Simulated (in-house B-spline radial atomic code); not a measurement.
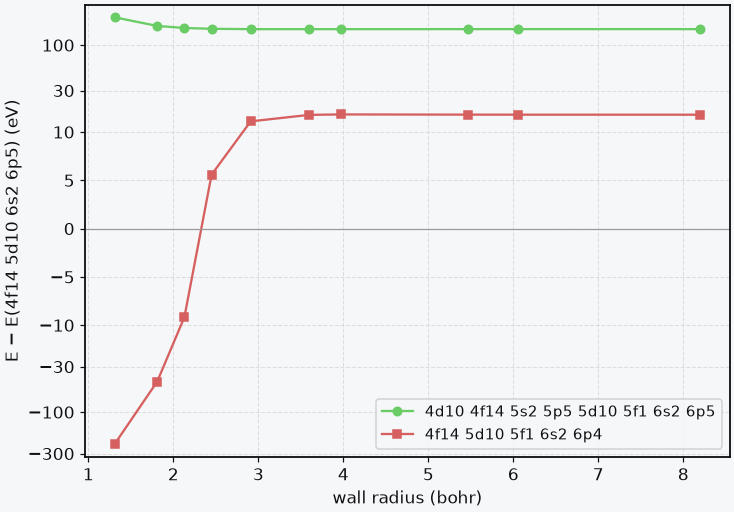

Ra³⁺ (Z = 88, 85 electrons); electrons: [Xe] 4f14 5d10 6s2 6p5. It is put inside a hard spherical wall of varying radius. Computed with an in-house B-spline radial code: non-relativistic LDA (Slater, VWN5), spherical fractional occupations, point nucleus, hard spherical wall, basis-set limit. The runs are spin-unpolarised. The plot shows the energy of other fillings against the starting one at the same radius, on a scale that is linear within ±10 eV and logarithmic beyond.

Does confinement change the order of these fillings?

Against 4f14 5d10 6s2 6p5: 4d10 4f14 5s2 5p5 5d10 5f1 6s2 6p5 lies 152.6 eV above it at 8.2 bohr and never crosses it, ending at 208.5 eV at 1.31 bohr; 4f14 5d10 5f1 6s2 6p4 lies 15.8 eV above it at 8.2 bohr and crosses it between 2.45 and 2.13 bohr, ending at −232.7 eV at 1.31 bohr. At the tightest wall the lowest of the fillings run is 4f14 5d10 5f1 6s2 6p4; others weren't tried.

Time and hardware: 30 timed runs behind this took 0.05 to 0.1 s of wall time each (median 0.06 s), on one thread (processor not recorded).
